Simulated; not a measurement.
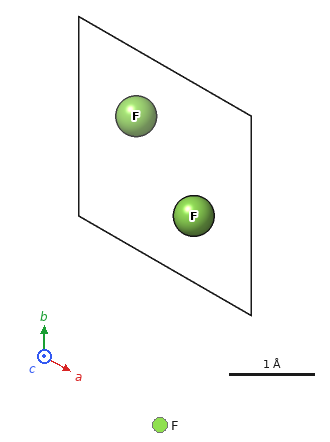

The structure as given in the input (ball-and-stick view of the cell of the calculation, along the c axis). An atom can appear more than once, as a periodic image.

## Geometry relaxation of F (part 1 of 2)

F (P6₃/mmc, 2 atoms in the cell), computed with DFT, PBEsol, PAW with the program's default frozen-core files, scalar-relativistic, no spin polarisation.

Its volume is 0.60 times that of the source entry. It belongs to a series of runs on one base structure; here: shape and atoms relaxed at 0.6 of the volume.

## Input file
```yaml
crystal:
  lattice:
    - [2.3686102008, 0.0, 0.0]
    - [-1.1843051004, 2.0512766056, 0.0]
    - [0.0, 0.0, 2.4216007991]
  atoms:
    - { symbol: F, position: [0.3333333333, 0.6666666667, 0.25] }
    - { symbol: F, position: [0.6666666667, 0.3333333333, 0.75] }
kpoints:
  mp_grid: { grid: [18, 18, 10] }
scf:
  occupations: { method: fermi_dirac, width: 0.1 }
hamiltonian:
  xc: pbesol
  pseudopotentials: { kind: paw }
output:
  forces: true
  stress: true
relax:
  f_tol: 0.005
  max_steps: 30
  cell: { stress_tol: 0.35, fix: [volume] }
```

Launched with:
```bash
dft run input.yaml --threads 1 --pin off --max-ram 2048MiB --backend cpu --events-out ev --progress --plain --runs-dir out
```

## Log
```
Engine: dft, aarch64-unknown-linux-gnu
Pseudopotentials: kind: paw
Pseudopotential: F, paw, valence charge 7, recommended cutoff 420 eV (normal), F.paw
Functional definition: PBEsol
  exchange = pbesol_x
  correlation = pbesol_c
Crystal: 2 atoms, lattice volume = 11.766 Å³
Basis set: ecut = 420 eV, 213 PW (Γ), exchange–correlation on 32×32×36 points (8 copies of the dense FFT grid, shifted against one another)
Bands: 11, of which v1, the nominal top of the filled ones, is band 7 counted from 1 (6 counted from 0)
Symmetry: 24 space group operations
Space group: P63/mmc (ITA 194), of the structure as read, at distance tolerance 2.3e-5 Å
k-points: 222 of 3240
Non-local potential: F, projectors of the file, l = 0: 2, l = 1: 2, l = 2: 1
PAW form: soft (Blöchl's): semilocal exchange-correlation on the pseudo side does not see the compensation charge
PAW frozen core: F, regenerated for the run's functional, and the local potential with it (the file was generated under x = pbe(κ = 0.804, μ = 0.2195149727645171), c = pbe(β = 0.06672455060314922))
PAW one-centre angular grid: F, 110 points (default); XC on 64 Gauss nodes
Initial density: superposition of atomic densities (neutral atoms: chi_scale 0, normalization atom), corrected by the library's trained network
Initial wavefunctions: pseudopotential atomic-orbital guess
Functional: x = pbesol(κ = 0.804, μ = 0.12345679012345678), c = pbesol(β = 0.046)
SCF iter   1: F=—  HF=-1591.606303 eV  |F-HF|=—  |Δ(HF+E_count)|=         —  Δρ=2.35e-2  dr2=2.32e-2  ethr=1.77e-3  ⟨swp⟩=5.0  Hψ=12691  notcnv=0
preconditioner: auto → none  [metal: Δε(μ)=0.020 eV  Ē_g=27.649 eV  σ=0.100 eV  W_gap=0.05  n_scr=2 (ndim 8)  ℏωp=40.5 eV  f_vac=0.000  D(μ)=1.78/eV (n_scr^D=22)  sad-step TF]
SCF iter   2: F=—  HF=-1591.600773 eV  |F-HF|=—  |Δ(HF+E_count)|=   5.53e-3  Δρ=1.03e-2  dr2=5.05e-3  ethr=1.66e-4  ⟨swp⟩=1.7  Hψ=4548  notcnv=0
SCF iter   3: F=—  HF=-1591.599533 eV  |F-HF|=—  |Δ(HF+E_count)|=   1.24e-3  Δρ=1.17e-3  dr2=3.20e-5  ethr=3.61e-5  ⟨swp⟩=2.3  Hψ=3931  notcnv=0
SCF iter   4: F=—  HF=-1591.599484 eV  |F-HF|=—  |Δ(HF+E_count)|=   4.89e-5  Δρ=2.67e-4  dr2=4.04e-6  ethr=2.28e-7  ⟨swp⟩=2.1  Hψ=3841  notcnv=0
SCF iter   5: F=—  HF=-1591.599482 eV  |F-HF|=—  |Δ(HF+E_count)|=   1.48e-6  Δρ=5.89e-5  dr2=1.92e-7  ethr=2.89e-8  ⟨swp⟩=2.7  Hψ=4140  notcnv=0
SCF iter   6: F=-1591.599482 eV  HF=-1591.599482 eV  |F-HF|=2.84e-10  |Δ(HF+E_count)|=   6.84e-8  Δρ=3.93e-6  dr2=6.32e-10  ethr=7.14e-10  ⟨swp⟩=3.9  Hψ=7453  notcnv=0
SCF 1 converged in 6 iterations: F = -1591.599482 eV  dr2 = 6.32e-10
  greatest PAW one-centre occupation: 0.957 electrons in one spin orbital (limit 2), on the F atom at site 1 (counted from 0), in its partial waves of l = 0
relax step   1: F+E_penalty+E_count = -1591.59948227 eV  Δ(F+E_penalty+E_count) = +0.000e0 eV  max|allowed force component| = 7.170e-17 eV/Å  Δτ_max = 0.0000 Å  P = +137.032 GPa  Ω = 11.766 Å³  fix = [volume]  reactions: volume +137.032 GPa  (6 SCF iters, dr2 threshold 1.00e-7 eV, accepted)
Basis set: ecut = 420 eV, 225 PW (Γ), exchange–correlation on 32×32×36 points (8 copies of the dense FFT grid, shifted against one another)
Initial density: handed on by an earlier stage of this run
Initial wavefunctions: those handed on with the density
iter 1 solved again at ethr=7.82e-5 eV; its pass at ethr=3.10e-3 eV (dr2=1.10e-2 eV) is discarded
SCF iter   1: F=—  HF=-1591.790690 eV  |F-HF|=—  |Δ(HF+E_count)|=         —  Δρ=2.19e-2  dr2=1.10e-2  ethr=7.82e-5  ⟨swp⟩=1.0  Hψ=18260  notcnv=0
preconditioner: auto → none  [metal: Δε(μ)=0.011 eV  Ē_g=27.700 eV  σ=0.100 eV  W_gap=0.03  n_scr=2 (ndim 8)  ℏωp=40.5 eV  f_vac=0.000  D(μ)=1.75/eV (n_scr^D=22)]
SCF iter   2: F=—  HF=-1591.786881 eV  |F-HF|=—  |Δ(HF+E_count)|=   3.81e-3  Δρ=6.76e-3  dr2=8.51e-4  ethr=7.82e-5  ⟨swp⟩=2.0  Hψ=3692  notcnv=0
SCF iter   3: F=—  HF=-1591.786647 eV  |F-HF|=—  |Δ(HF+E_count)|=   2.34e-4  Δρ=6.76e-4  dr2=6.79e-6  ethr=6.08e-6  ⟨swp⟩=1.4  Hψ=3009  notcnv=0
SCF iter   4: F=—  HF=-1591.786613 eV  |F-HF|=—  |Δ(HF+E_count)|=   3.35e-5  Δρ=1.54e-4  dr2=3.98e-7  ethr=4.85e-8  ⟨swp⟩=1.7  Hψ=3226  notcnv=0
iter 5 did not close the SCF: its close was put off for the readings that it lacked (scf_convergence_deferred on its scf_iter line)
SCF iter   5: F=-1591.786613 eV  HF=-1591.786613 eV  |F-HF|=1.87e-10  |Δ(HF+E_count)|=   3.03e-7  Δρ=5.11e-6  dr2=7.74e-10  ethr=2.84e-9  ⟨swp⟩=1.0  Hψ=2459  notcnv=0
SCF iter   6: F=-1591.786613 eV  HF=-1591.786613 eV  |F-HF|=5.91e-12  |Δ(HF+E_count)|=  3.56e-10  Δρ=7.59e-7  dr2=1.23e-11  ethr=5.53e-12  ⟨swp⟩=1.1  Hψ=7539  notcnv=0
SCF 2 converged in 6 iterations: F = -1591.786613 eV  dr2 = 1.23e-11
  greatest PAW one-centre occupation: 0.956 electrons in one spin orbital (limit 2), on the F atom at site 1 (counted from 0), in its partial waves of l = 0
relax step   2: F+E_penalty+E_count = -1591.78661346 eV  Δ(F+E_penalty+E_count) = -1.871e-1 eV  max|allowed force component| = 8.095e-17 eV/Å  Δτ_max = 0.0000 Å  P = +127.027 GPa  Ω = 11.766 Å³  energy of the carried Pulay correction = +9.546e-4 eV  fix = [volume]  reactions: volume +127.027 GPa  (6 SCF iters, dr2 threshold 2.00e-7 eV, accepted)
iter 1 solved again at ethr=4.40e-5 eV; its pass at ethr=3.10e-3 eV (dr2=6.16e-3 eV) is discarded
SCF iter   1: F=—  HF=-1591.903547 eV  |F-HF|=—  |Δ(HF+E_count)|=         —  Δρ=1.44e-2  dr2=5.93e-3  ethr=4.40e-5  ⟨swp⟩=1.1  Hψ=18370  notcnv=0
preconditioner: auto → none  [metal: Δε(μ)=0.007 eV  Ē_g=27.800 eV  σ=0.100 eV  W_gap=0.02  n_scr=2 (ndim 8)  ℏωp=40.5 eV  f_vac=0.000  D(μ)=1.91/eV (n_scr^D=22)]
SCF iter   2: F=—  HF=-1591.901464 eV  |F-HF|=—  |Δ(HF+E_count)|=   2.08e-3  Δρ=4.33e-3  dr2=3.36e-4  ethr=4.24e-5  ⟨swp⟩=2.5  Hψ=4015  notcnv=0
SCF iter   3: F=—  HF=-1591.901441 eV  |F-HF|=—  |Δ(HF+E_count)|=   2.26e-5  Δρ=9.18e-4  dr2=1.07e-5  ethr=2.40e-6  ⟨swp⟩=2.2  Hψ=4032  notcnv=0
SCF iter   4: F=—  HF=-1591.901332 eV  |F-HF|=—  |Δ(HF+E_count)|=   1.09e-4  Δρ=1.06e-4  dr2=1.55e-7  ethr=1.43e-9  ⟨swp⟩=3.1  Hψ=9040  notcnv=0
iter 5 did not close the SCF: its close was put off for the readings that it lacked (scf_convergence_deferred on its scf_iter line)
SCF iter   5: F=-1591.901332 eV  HF=-1591.901332 eV  |F-HF|=1.23e-10  |Δ(HF+E_count)|=   1.34e-7  Δρ=2.78e-6  dr2=1.83e-10  ethr=1.11e-9  ⟨swp⟩=1.0  Hψ=2442  notcnv=0
SCF iter   6: F=-1591.901332 eV  HF=-1591.901332 eV  |F-HF|=6.82e-13  |Δ(HF+E_count)|=  2.21e-10  Δρ=3.07e-7  dr2=2.66e-12  ethr=1.30e-12  ⟨swp⟩=1.0  Hψ=7364  notcnv=0
SCF 3 converged in 6 iterations: F = -1591.901332 eV  dr2 = 2.66e-12
  greatest PAW one-centre occupation: 0.955 electrons in one spin orbital (limit 2), on the F atom at site 1 (counted from 0), in its partial waves of l = 0
relax step   3: F+E_penalty+E_count = -1591.90133215 eV  Δ(F+E_penalty+E_count) = -1.147e-1 eV  max|allowed force component| = 3.932e-17 eV/Å  Δτ_max = 0.0000 Å  P = +116.531 GPa  Ω = 11.766 Å³  energy of the carried Pulay correction = +1.935e-3 eV  fix = [volume]  reactions: volume +116.531 GPa  (6 SCF iters, dr2 threshold 2.00e-7 eV, accepted)
iter 1 solved again at ethr=1.98e-5 eV; its pass at ethr=3.10e-3 eV (dr2=2.77e-3 eV) is discarded
SCF iter   1: F=—  HF=-1591.924680 eV  |F-HF|=—  |Δ(HF+E_count)|=         —  Δρ=8.51e-3  dr2=2.56e-3  ethr=1.98e-5  ⟨swp⟩=1.7  Hψ=18635  notcnv=0
preconditioner: auto → none  [metal: Δε(μ)=0.026 eV  Ē_g=27.939 eV  σ=0.100 eV  W_gap=0.06  n_scr=2 (ndim 8)  ℏωp=40.5 eV  f_vac=0.000  D(μ)=2.02/eV (n_scr^D=22)]
SCF iter   2: F=—  HF=-1591.923788 eV  |F-HF|=—  |Δ(HF+E_count)|=   8.93e-4  Δρ=2.57e-3  dr2=1.16e-4  ethr=1.83e-5  ⟨swp⟩=2.4  Hψ=3837  notcnv=0
SCF iter   3: F=—  HF=-1591.923540 eV  |F-HF|=—  |Δ(HF+E_count)|=   2.48e-4  Δρ=8.14e-4  dr2=7.89e-6  ethr=8.30e-7  ⟨swp⟩=2.7  Hψ=4214  notcnv=0
iter 4 did not close the SCF: its close was put off for the readings that it lacked (scf_convergence_deferred on its scf_iter line)
SCF iter   4: F=-1591.923547 eV  HF=-1591.923547 eV  |F-HF|=1.66e-8  |Δ(HF+E_count)|=   7.38e-6  Δρ=2.22e-5  dr2=2.25e-8  ethr=5.64e-8  ⟨swp⟩=1.0  Hψ=2442  notcnv=0
iter 5 did not close the SCF: its close was put off for the readings that it lacked (scf_convergence_deferred on its scf_iter line)
SCF iter   5: F=-1591.923547 eV  HF=-1591.923547 eV  |F-HF|=4.93e-11  |Δ(HF+E_count)|=   3.96e-9  Δρ=1.90e-6  dr2=7.12e-11  ethr=1.61e-10  ⟨swp⟩=2.1  Hψ=4020  notcnv=0
SCF iter   6: F=-1591.923547 eV  HF=-1591.923547 eV  |F-HF|=2.50e-12  |Δ(HF+E_count)|=  7.94e-11  Δρ=5.63e-7  dr2=6.21e-12  ethr=1.00e-12  ⟨swp⟩=1.0  Hψ=7222  notcnv=0
SCF 4 converged in 6 iterations: F = -1591.923547 eV  dr2 = 6.21e-12
relax step   4: F+E_penalty+E_count = -1591.92354691 eV  Δ(F+E_penalty+E_count) = -2.221e-2 eV  max|allowed force component| = 3.701e-17 eV/Å  Δτ_max = 0.0000 Å  P = +108.343 GPa  Ω = 11.766 Å³  energy of the carried Pulay correction = +2.704e-3 eV  fix = [volume]  reactions: volume +108.343 GPa  (6 SCF iters, dr2 threshold 2.00e-7 eV, accepted)
iter 1 solved again at ethr=5.03e-7 eV; its pass at ethr=3.10e-3 eV (dr2=7.04e-5 eV) is discarded
SCF iter   1: F=—  HF=-1591.924420 eV  |F-HF|=—  |Δ(HF+E_count)|=         —  Δρ=1.36e-3  dr2=6.25e-5  ethr=5.03e-7  ⟨swp⟩=2.5  Hψ=17829  notcnv=0
preconditioner: auto → none  [metal: Δε(μ)=0.009 eV  Ē_g=27.898 eV  σ=0.100 eV  W_gap=0.02  n_scr=2 (ndim 8)  ℏωp=40.5 eV  f_vac=0.000  D(μ)=2.02/eV (n_scr^D=22)]
SCF iter   2: F=—  HF=-1591.924153 eV  |F-HF|=—  |Δ(HF+E_count)|=   2.68e-4  Δρ=4.03e-4  dr2=2.86e-6  ethr=4.46e-7  ⟨swp⟩=2.4  Hψ=3822  notcnv=0
SCF iter   3: F=—  HF=-1591.924154 eV  |F-HF|=—  |Δ(HF+E_count)|=   7.22e-7  Δρ=1.26e-4  dr2=1.85e-7  ethr=2.05e-8  ⟨swp⟩=2.7  Hψ=4168  notcnv=0
iter 4 did not close the SCF: its close was put off for the readings that it lacked (scf_convergence_deferred on its scf_iter line)
SCF iter   4: F=-1591.924154 eV  HF=-1591.924154 eV  |F-HF|=1.84e-10  |Δ(HF+E_count)|=   1.91e-7  Δρ=4.34e-6  dr2=5.21e-10  ethr=1.32e-9  ⟨swp⟩=1.0  Hψ=2442  notcnv=0
iter 5 did not close the SCF: its close was put off for the readings that it lacked (scf_convergence_deferred on its scf_iter line)
SCF iter   5: F=-1591.924154 eV  HF=-1591.924154 eV  |F-HF|=1.59e-12  |Δ(HF+E_count)|=  6.59e-12  Δρ=4.09e-7  dr2=5.01e-12  ethr=3.72e-12  ⟨swp⟩=2.5  Hψ=4075  notcnv=0
SCF iter   6: F=-1591.924154 eV  HF=-1591.924154 eV  |F-HF|=4.55e-13  |Δ(HF+E_count)|=  2.96e-12  Δρ=5.30e-8  dr2=7.53e-14  ethr=1.00e-12  ⟨swp⟩=1.0  Hψ=5772  notcnv=0
SCF 5 converged in 6 iterations: F = -1591.924154 eV  dr2 = 7.53e-14
relax step   5: F+E_penalty+E_count = -1591.92415377 eV  Δ(F+E_penalty+E_count) = -6.069e-4 eV  max|allowed force component| = 2.544e-17 eV/Å  Δτ_max = 0.0000 Å  P = +109.619 GPa  Ω = 11.766 Å³  energy of the carried Pulay correction = +2.585e-3 eV  fix = [volume]  reactions: volume +109.619 GPa  (6 SCF iters, dr2 threshold 2.00e-7 eV, accepted)
Basis set: ecut = 420 eV, 225 PW (Γ), exchange–correlation on 30×30×40 points (8 copies of the dense FFT grid, shifted against one another)
Initial wavefunctions: pseudopotential atomic-orbital guess (no wavefunctions were taken with the density)
iter 1 solved again at ethr=2.41e-6 eV; its pass at ethr=3.10e-3 eV (dr2=3.38e-4 eV) is discarded
SCF iter   1: F=—  HF=-1591.968407 eV  |F-HF|=—  |Δ(HF+E_count)|=         —  Δρ=4.15e-3  dr2=2.22e-4  ethr=2.41e-6  ⟨swp⟩=2.0  Hψ=17640  notcnv=0
preconditioner: auto → none  [metal: Δε(μ)=0.010 eV  Ē_g=27.897 eV  σ=0.100 eV  W_gap=0.02  n_scr=2 (ndim 8)  ℏωp=40.5 eV  f_vac=0.000  D(μ)=2.02/eV (n_scr^D=22)]
SCF iter   2: F=—  HF=-1591.969035 eV  |F-HF|=—  |Δ(HF+E_count)|=   6.27e-4  Δρ=1.89e-3  dr2=3.04e-5  ethr=1.59e-6  ⟨swp⟩=2.5  Hψ=4085  notcnv=0
SCF iter   3: F=—  HF=-1591.969204 eV  |F-HF|=—  |Δ(HF+E_count)|=   1.69e-4  Δρ=4.13e-4  dr2=1.42e-6  ethr=2.17e-7  ⟨swp⟩=2.0  Hψ=3873  notcnv=0
SCF iter   4: F=—  HF=-1591.969215 eV  |F-HF|=—  |Δ(HF+E_count)|=   1.11e-5  Δρ=1.19e-5  dr2=3.00e-9  ethr=1.02e-8  ⟨swp⟩=2.7  Hψ=3907  notcnv=0
iter 5 did not close the SCF: its close was put off for the readings that it lacked (scf_convergence_deferred on its scf_iter line)
SCF iter   5: F=-1591.969215 eV  HF=-1591.969215 eV  |F-HF|=5.37e-10  |Δ(HF+E_count)|=   4.26e-9  Δρ=2.23e-6  dr2=4.72e-11  ethr=2.15e-11  ⟨swp⟩=2.3  Hψ=4069  notcnv=0
SCF iter   6: F=-1591.969215 eV  HF=-1591.969215 eV  |F-HF|=6.82e-13  |Δ(HF+E_count)|=  5.42e-10  Δρ=6.66e-8  dr2=1.11e-13  ethr=1.00e-12  ⟨swp⟩=1.7  Hψ=7367  notcnv=0
SCF 6 converged in 6 iterations: F = -1591.969215 eV  dr2 = 1.11e-13
  greatest PAW one-centre occupation: 0.954 electrons in one spin orbital (limit 2), on the F atom at site 1 (counted from 0), in its partial waves of l = 0
relax step   6: F+E_penalty+E_count = -1591.96921528 eV  Δ(F+E_penalty+E_count) = -4.506e-2 eV  max|allowed force component| = 2.313e-17 eV/Å  Δτ_max = 0.0000 Å  P = +114.650 GPa  Ω = 11.766 Å³  fix = [volume]  reactions: volume +114.650 GPa  stress off target by 9.51e0 GPa on what of the cell is left free  SCF on the basis re-selected at this cell (its energy is not comparable with the rows above)  (6 SCF iters)
basis re-selected at this cell: Δ(F+E_penalty+E_count) = -4.506e-2 eV, ΔP = +5.031 GPa vs the last step (what re-selecting the basis moved, of the pressure what is left beyond the Pulay correction that the steps carried, after the strain that the cell walked since its last selection, with what the two solves' SCF thresholds leave and, on support functions, any second-order correction that the steps lacked; it is no measure of the basis error at this ecutwfc). The dense FFT grid was sized anew with the basis: this SCF ran on 15×15×20 points, the steps before it on 16×16×18, so part of this shift can come from that change (see relax.cell in the input reference). This SCF's stress stands 9.51e0 GPa from its target on what of the cell is left free (relax.cell.stress_tol is 3.50e-1 GPa) and its largest allowed force component is 2.31e-17 eV/Å (relax.f_tol is 5.00e-3 eV/Å): not within both, so this SCF does not close the relaxation
iter 1 solved again at ethr=5.68e-6 eV; its pass at ethr=3.10e-3 eV (dr2=7.95e-4 eV) is discarded
SCF iter   1: F=—  HF=-1591.983249 eV  |F-HF|=—  |Δ(HF+E_count)|=         —  Δρ=4.48e-3  dr2=6.88e-4  ethr=5.68e-6  ⟨swp⟩=1.3  Hψ=18036  notcnv=0
preconditioner: auto → none  [metal: Δε(μ)=0.002 eV  Ē_g=27.923 eV  σ=0.100 eV  W_gap=0.00  n_scr=2 (ndim 8)  ℏωp=40.5 eV  f_vac=0.000  D(μ)=2.04/eV (n_scr^D=34)]
SCF iter   2: F=—  HF=-1591.983026 eV  |F-HF|=—  |Δ(HF+E_count)|=   2.22e-4  Δρ=1.35e-3  dr2=3.64e-5  ethr=4.92e-6  ⟨swp⟩=2.6  Hψ=4029  notcnv=0
SCF iter   3: F=—  HF=-1591.982978 eV  |F-HF|=—  |Δ(HF+E_count)|=   4.83e-5  Δρ=3.96e-4  dr2=2.09e-6  ethr=2.60e-7  ⟨swp⟩=2.0  Hψ=3872  notcnv=0
iter 4 did not close the SCF: its close was put off for the readings that it lacked (scf_convergence_deferred on its scf_iter line)
SCF iter   4: F=-1591.982980 eV  HF=-1591.982980 eV  |F-HF|=3.04e-10  |Δ(HF+E_count)|=   1.42e-6  Δρ=1.98e-5  dr2=7.46e-9  ethr=1.49e-8  ⟨swp⟩=1.0  Hψ=2442  notcnv=0
iter 5 did not close the SCF: its close was put off for the readings that it lacked (scf_convergence_deferred on its scf_iter line)
SCF iter   5: F=-1591.982980 eV  HF=-1591.982980 eV  |F-HF|=2.36e-11  |Δ(HF+E_count)|=   1.81e-9  Δρ=1.34e-6  dr2=3.26e-11  ethr=5.33e-11  ⟨swp⟩=2.1  Hψ=3985  notcnv=0
SCF iter   6: F=-1591.982980 eV  HF=-1591.982980 eV  |F-HF|=4.55e-13  |Δ(HF+E_count)|=  2.46e-11  Δρ=1.16e-7  dr2=1.99e-13  ethr=1.00e-12  ⟨swp⟩=1.0  Hψ=5780  notcnv=0
SCF 7 converged in 6 iterations: F = -1591.982980 eV  dr2 = 1.99e-13
relax step   7: F+E_penalty+E_count = -1591.98297954 eV  Δ(F+E_penalty+E_count) = -1.376e-2 eV  max|allowed force component| = 2.891e-17 eV/Å  Δτ_max = 0.0000 Å  P = +112.081 GPa  Ω = 11.766 Å³  energy of the carried Pulay correction = +5.039e-4 eV  fix = [volume]  reactions: volume +112.081 GPa  (6 SCF iters, dr2 threshold 2.00e-7 eV, accepted)
iter 1 solved again at ethr=7.36e-7 eV; its pass at ethr=3.10e-3 eV (dr2=1.03e-4 eV) is discarded
```

Run time: the run behind this (2 atoms in its input) took 20 s (wall time) on one thread of Arm Neoverse V1, with a peak memory of 0.28 GiB. The host was shared, so the time is rough. The program was a development build.
